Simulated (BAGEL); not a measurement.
**HF/cc-pVDZ (density fitting with qzvpp-jkfit) run of AlNH3OF (SMILES [NH2][Al]([OH])[F])**

Aim: the vertical ionisation energy of AlNH3OF at HF/cc-pVDZ (density fitting with qzvpp-jkfit), from 2 runs. 

The calculation is run with BAGEL 1.2.2.

## Step 1: The structure to begin with

The species is AlNH3OF (7 atoms), meant as a singlet with charge 0. SMILES: `[NH2][Al]([OH])[F]`. Geometry: relaxed at PBE0-D4/def2-TZVP. This is one conformer, not always the lowest.

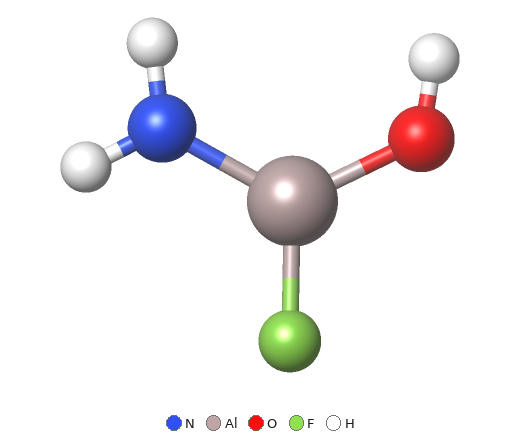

Viewed from a chosen angle; nitrogen blue, aluminium light grey, oxygen red, fluorine green, hydrogen white.

## Step 2: A single-point energy at HF/cc-pVDZ (density fitting with qzvpp-jkfit)

Input file input.json:

```json
{ "bagel" : [

{
  "title" : "molecule",
  "basis" : "cc-pvdz.json",
  "df_basis" : "qzvpp-jkfit",
  "angstrom" : true,
  "geometry" : [
    { "atom" : "N", "xyz" : [   -0.569800,    0.926800,   -0.530800 ] },
    { "atom" : "Al", "xyz" : [   -0.133300,   -0.630000,    0.151800 ] },
    { "atom" : "O", "xyz" : [    1.368400,   -1.004200,    0.819000 ] },
    { "atom" : "F", "xyz" : [   -1.265600,   -1.822100,    0.146500 ] },
    { "atom" : "H", "xyz" : [   -1.473200,    1.130200,   -0.925100 ] },
    { "atom" : "H", "xyz" : [    0.029600,    1.732300,   -0.586700 ] },
    { "atom" : "H", "xyz" : [    2.105200,   -0.401000,    0.879500 ] }
  ]
},
{
  "title" : "hf"
},
{
  "title" : "print",
  "file" : "orbitals.molden",
  "orbitals" : true
}

]}
```

The basis set cc-pVDZ is read from a file made from the Basis Set Exchange's data (not shown).

Run with:

```bash
BAGEL_NUM_THREADS=1 BAGEL input.json > input.out
```

Output:

```text
* using 1 threads per process

  ===============================================================
  ===============================================================

  *** Geometry ***

  { "atom" : "N", "xyz" : [     -1.076766,      1.751398,     -1.003067 ] },
  { "atom" : "Al", "xyz" : [     -0.251900,     -1.190527,      0.286860 ] },
  { "atom" : "O", "xyz" : [      2.585901,     -1.897663,      1.547686 ] },
  { "atom" : "F", "xyz" : [     -2.391637,     -3.443270,      0.276845 ] },
  { "atom" : "H", "xyz" : [     -2.783945,      2.135768,     -1.748186 ] },
  { "atom" : "H", "xyz" : [      0.055936,      3.273573,     -1.108702 ] },
  { "atom" : "H", "xyz" : [      3.978251,     -0.757780,      1.662014 ] },

  Number of auxiliary basis functions:      413

  Since a DF basis is specified, we compute 2- and 3-index integrals:
    o Being stored without compression. Storage requirement is 0.019 GB

  Number of basis functions:       75
  Number of electrons      :       40

    * METHOD: MOLECULE                             0.14

  *** RHF ***

  === Nuclear Repulsion ===
   160.6811355215

      * DIIS with orbital gradients will be used.

  === RHF iteration (cc-pvdz.json) ===
      0       -472.18256211          0.02523695           0.04
      1       -472.44120112          0.01672389           0.04
      2       -472.58874506          0.00131474           0.04
      3       -472.58967033          0.00053017           0.04
      4       -472.58982349          0.00012633           0.04
      5       -472.58983456          0.00002427           0.04
      6       -472.58983536          0.00000877           0.04
      7       -472.58983543          0.00000359           0.04
      8       -472.58983544          0.00000117           0.04
      9       -472.58983545          0.00000035           0.04
     10       -472.58983545          0.00000017           0.04
     11       -472.58983545          0.00000005           0.04
     12       -472.58983545          0.00000002           0.04
     13       -472.58983545          0.00000001           0.04
    * SCF iteration converged.

    * Permanent dipole moment:
           (   -0.503549,    -1.388664,     0.288508) a.u.

    * METHOD: HF                                   0.69

    * METHOD: PRINT                                0.01

  ===============================================================
```

Wall time 1.1 s (1 thread of Arm Neoverse V2, shared host); peak memory 0.091 GiB.

## Step 3: The doublet cation

Input file calc.json:

```json
{ "bagel": [

{
  "title": "molecule",
  "basis": "cc-pvdz.json",
  "df_basis": "qzvpp-jkfit",
  "angstrom": true,
  "geometry": [
    { "atom": "N", "xyz": [   -0.569800,    0.926800,   -0.530800 ] },
    { "atom": "Al", "xyz": [   -0.133300,   -0.630000,    0.151800 ] },
    { "atom": "O", "xyz": [    1.368400,   -1.004200,    0.819000 ] },
    { "atom": "F", "xyz": [   -1.265600,   -1.822100,    0.146500 ] },
    { "atom": "H", "xyz": [   -1.473200,    1.130200,   -0.925100 ] },
    { "atom": "H", "xyz": [    0.029600,    1.732300,   -0.586700 ] },
    { "atom": "H", "xyz": [    2.105200,   -0.401000,    0.879500 ] }
  ]
},
{
  "title": "uhf",
  "charge": 1,
  "nopen": 1
},
{
  "title": "print",
  "file": "orbitals.molden",
  "orbitals": true
}

]}
```

The basis set cc-pVDZ is read from a file made from the Basis Set Exchange's data (not shown).

Run with:

```bash
BAGEL_NUM_THREADS=1 BAGEL calc.json > calc.out
```

Output:

```text
* using 1 threads per process

  ===============================================================
  ===============================================================

  *** Geometry ***

  { "atom" : "N", "xyz" : [     -1.076766,      1.751398,     -1.003067 ] },
  { "atom" : "Al", "xyz" : [     -0.251900,     -1.190527,      0.286860 ] },
  { "atom" : "O", "xyz" : [      2.585901,     -1.897663,      1.547686 ] },
  { "atom" : "F", "xyz" : [     -2.391637,     -3.443270,      0.276845 ] },
  { "atom" : "H", "xyz" : [     -2.783945,      2.135768,     -1.748186 ] },
  { "atom" : "H", "xyz" : [      0.055936,      3.273573,     -1.108702 ] },
  { "atom" : "H", "xyz" : [      3.978251,     -0.757780,      1.662014 ] },

  Number of auxiliary basis functions:      413

  Since a DF basis is specified, we compute 2- and 3-index integrals:
    o Being stored without compression. Storage requirement is 0.019 GB

  Number of basis functions:       75
  Number of electrons      :       40

    * METHOD: MOLECULE                             0.14

  *** Open-shell HF ***

  === Nuclear Repulsion ===
   160.6811355215

      * DIIS with orbital gradients will be used.

  === UHF iteration (cc-pvdz.json) ===
      0       -471.93952573          0.04214364           0.08
      1       -472.12054333          0.03201344           0.08
      2       -472.19596635          0.02039779           0.08
      3       -472.26046860          0.00106318           0.08
      4       -472.26073025          0.00034722           0.09
      5       -472.26077430          0.00010466           0.08
      6       -472.26078862          0.00003458           0.08
      7       -472.26079331          0.00001299           0.08
      8       -472.26079553          0.00000647           0.08
      9       -472.26079623          0.00000213           0.08
     10       -472.26079631          0.00000107           0.08
     11       -472.26079634          0.00000050           0.08
     12       -472.26079635          0.00000020           0.08
     13       -472.26079635          0.00000008           0.08
     14       -472.26079635          0.00000005           0.08
     15       -472.26079635          0.00000003           0.08
     16       -472.26079635          0.00000002           0.08
     17       -472.26079635          0.00000001           0.08
     18       -472.26079635          0.00000000           0.08
    * SCF iteration converged.

    * S^2 (UHF) is 0.7576

    * Permanent dipole moment:
           (    0.057192,    -3.708297,     1.273398) a.u.

    * METHOD: UHF                                  1.69

    * METHOD: PRINT                                0.01

  ===============================================================
```

Wall time 2 s (1 thread of Arm Neoverse V2, shared host); peak memory 0.092 GiB.

## Step 4: Outcome

At HF/cc-pVDZ (density fitting with qzvpp-jkfit):

```
                                          quantity          value
                     singlet AlNH3OF: total energy  -472.58984 Eh
                    singlet AlNH3OF: dipole moment         3.83 D
                      singlet AlNH3OF: HOMO energy      -11.19 eV
                      singlet AlNH3OF: LUMO energy        2.99 eV
                    singlet AlNH3OF: HOMO–LUMO gap       14.18 eV
                      doublet cation: total energy  -472.26080 Eh
                              doublet cation: ⟨S²⟩          0.758
vertical ionisation energy (to the doublet cation)       8.954 eV
```

The vertical ionisation energy comes to 8.95 eV (206 kcal/mol). The negative HOMO energy of the first species, 11.19 eV, lies 2.24 eV above that difference.
